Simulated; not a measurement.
H₄Si₂Zn

```yaml
atoms:
  - { symbol: Si, position_ang: [-2.0791, 0.6758, 0.0331] }
  - { symbol: Si, position_ang: [-1.2776, -1.2004, 0.7697] }
  - { symbol: Zn, position_ang: [-0.6672, -2.8474, -0.7104] }
  - { symbol: H, position_ang: [-2.3107, 1.8882, 0.8612] }
  - { symbol: H, position_ang: [-2.8480, 0.7299, -1.2375] }
  - { symbol: H, position_ang: [-0.5475, -1.0147, 2.0589] }
  - { symbol: H, position_ang: [-0.2954, -3.9729, -1.7048] }
```

Geometry: B3LYP/6-31G*.

Level of theory: isolated molecule in a Gaussian basis; Kohn-Sham density functional theory, functional PBE0.

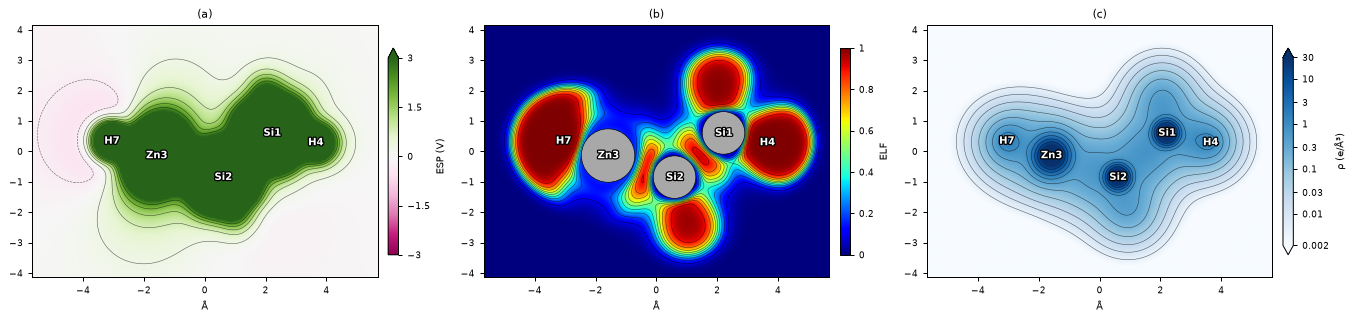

Figure 1. (a) electrostatic potential; (b) ELF; (c) total electron density on the plane of atoms Si1, Si2 and Zn3. Grey discs cover the atomic cores in the ELF map.

Question: What do the fields say about this system?

Answer: Atoms in the plane: Si, Zn and H.
Si–Si (2.17 Å): the density is about 0.7 e/Å³ at the midpoint; the ELF peaks at about 0.95 between the atoms: a shared electron pair.
Zn–Si (2.30 Å): the density is about 0.54 e/Å³ at the midpoint; the ELF peaks at about 0.90 between the atoms; a covalent bond.
Si–H (1.49 Å): ρ at the midpoint is about 0.8 e/Å³; the ELF climbs to about 1 towards the hydrogen, as it does in any bond to H.
Zn–H (1.55 Å): the density is about 1.1 e/Å³ at the midpoint; the ELF climbs to about 1 towards the hydrogen.
In this plane, outside the dense part of the molecule, the potential is most negative (−0.5 V) near H7.

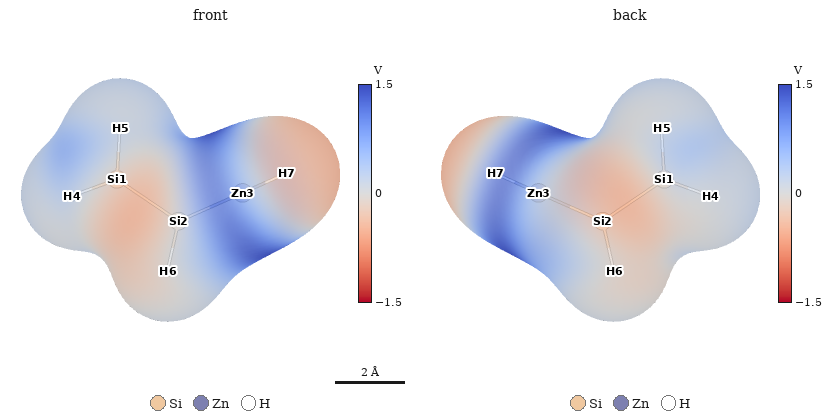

Figure 2. The electrostatic potential painted on the density surface at 0.001 e/bohr³, seen from the front and from behind; the colour scale runs from red (negative) to blue (positive).

Question: Where is the surface potential most negative and most positive?

Answer: The most negative region (about −0.5 V) lies over H7, the most positive (about +1.4 V) over Zn3.

Question: How polar is the molecule by this calculation?

Answer: Its dipole moment is 0.03 D.

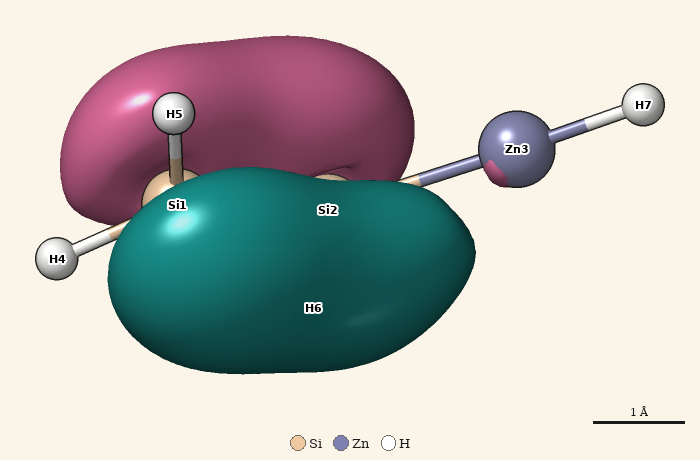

Figure 3. The HOMO at ±0.1 Å⁻³ᐟ² (teal and pink are the two phases), seen at an oblique angle.

Question: Where does this orbital lie, and at what energy?

Answer: By Hirshfeld shares it lies mainly on Si2 (about 45 %), Si1 (about 40 %) and Zn3 (about 5 %); π-bonding across Si2–Si1. Its energy is −6.01 eV.

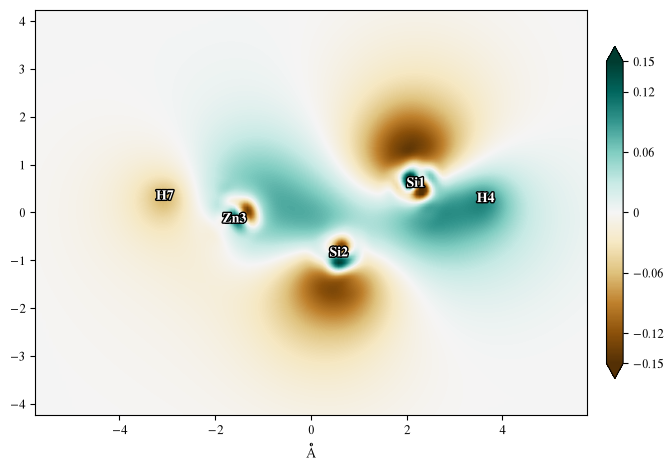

Figure 4. The LUMO on the plane of atoms Si1, Si2 and Zn3 (values in Å⁻³ᐟ²; the overall sign is arbitrary).

Question: What is the character of this orbital?

Answer: It lies mainly on Si1 (about 40 %), Si2 (about 30 %) and Zn3 (about 20 %); π-antibonding (π*) across Si1–Si2. Its energy is −2.28 eV.

The run behind this (7 atoms in its input) needed 4.5 s on one thread of AMD EPYC 9R45 (Zen 5). Launch command: `dft run input.yaml --threads 1 --pin off --max-ram 2610MiB --events-out events.jsonl --progress --plain --runs-dir runs`. The host was shared, so the time is rough. The program was a development build.
